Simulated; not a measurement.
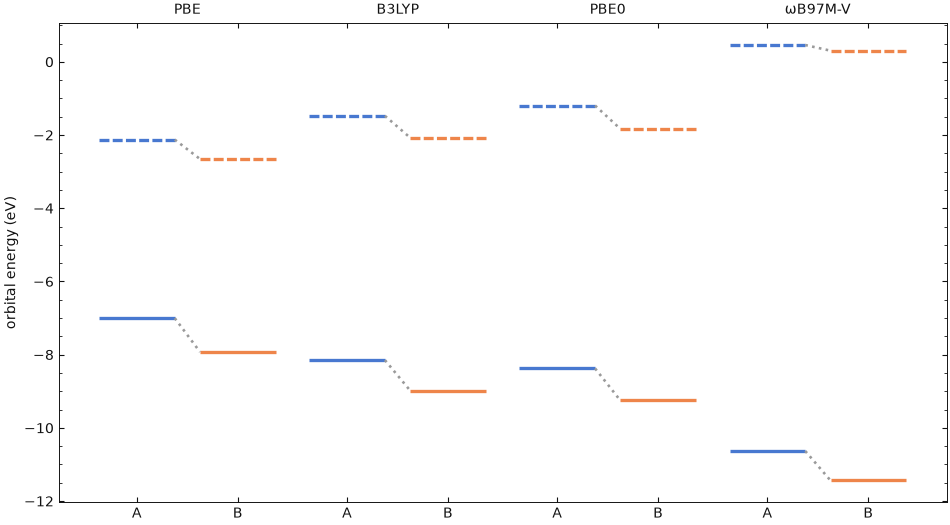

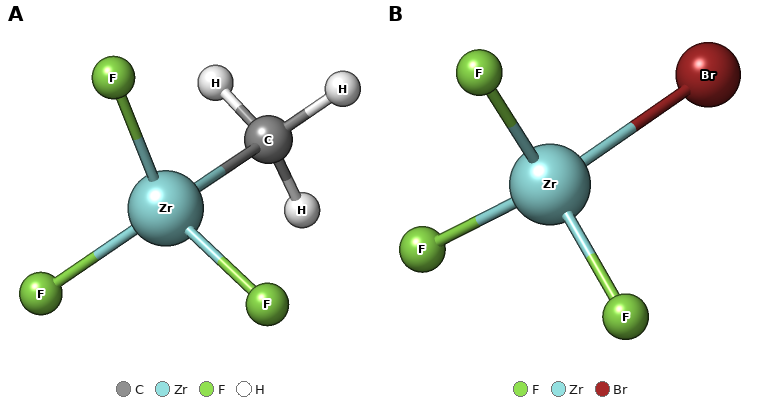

One change: A, CH₃F₃Zr (SMILES [CH3][Zr]([F])([F])[F]), becomes B, ZrBrF₃ (SMILES [F][Zr]([F])([F])[Br]). CH₃ on Zr is replaced by Br. HOMO (solid) and LUMO (dashed) computed in def2-TZVPP at PBE0-D4/def2-TZVP geometries, both minima by their frequencies, gas phase. Empty levels above zero depend strongly on the basis.

Question: What does the change do to HOMO and LUMO?

Answer: PBE: the HOMO falls by 0.92 eV, the LUMO falls by 0.53 eV, and the separation goes from 4.88 to 5.27 eV. B3LYP: the HOMO falls by 0.83 eV, the LUMO falls by 0.60 eV, and the separation goes from 6.67 to 6.91 eV. PBE0: the HOMO falls by 0.87 eV, the LUMO falls by 0.64 eV, and the separation goes from 7.18 to 7.42 eV. ωB97M-V: the HOMO falls by 0.80 eV, the LUMO falls by 0.15 eV, and the separation goes from 11.09 to 11.74 eV.

Question: Do the functionals agree on the effect?

Answer: They agree on the direction for both levels; the HOMO shift lies between −0.92 and −0.80 eV and the LUMO shift between −0.64 and −0.15 eV, while the separations themselves differ by up to 6.5 eV between functionals.

Note: core potentials past krypton.
